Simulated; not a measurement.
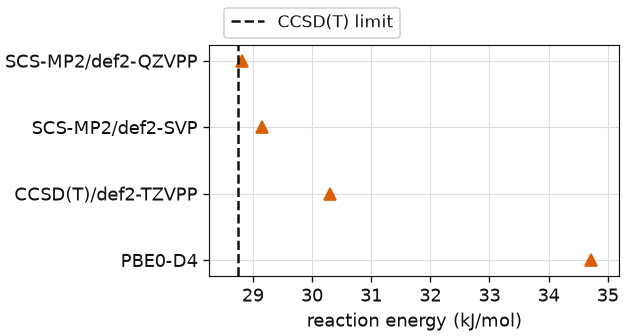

Electronic reaction energy of TiCl₃F ([F][Ti]([Cl])([Cl])[Cl]) + H₂O (O) → TiHOCl₃ ([OH][Ti]([Cl])([Cl])[Cl]) + HF (F) (SMILES in brackets) at several levels (functionals in def2-TZVPP unless a basis is named), isolated molecules at PBE0-D4 triple-zeta geometries, minima by their frequencies, no zero-point or thermal terms. The line is frozen-core CCSD(T) at the basis limit (MP2 extrapolated from triple and quadruple zeta, plus CCSD(T) less MP2 in a smaller set). The distance of SCS-MP2/def2-QZVPP, SCS-MP2/def2-SVP and CCSD(T)/def2-TZVPP to the limit includes basis error.

What do zero-point energy and temperature add?

Answer. Zero-point change −5.8 kJ/mol; at 298.15 K and 1 bar the CCSD(T) limit plus thermal terms gives an enthalpy of reaction of 24.9 and a free energy of 19.9 kJ/mol (harmonic PBE0-D4 modes, ideal gas).

Which level comes closest to the line (CCSD(T) limit), and which misses most?

Answer. Closest SCS-MP2/def2-QZVPP (28.8 kJ/mol), against 28.7 kJ/mol; farthest PBE0-D4 (34.7 kJ/mol).

Known limits of this run: no scalar relativity up to krypton; outer-core shells are correlated without core-valence functions, which makes the correlated values less sure.
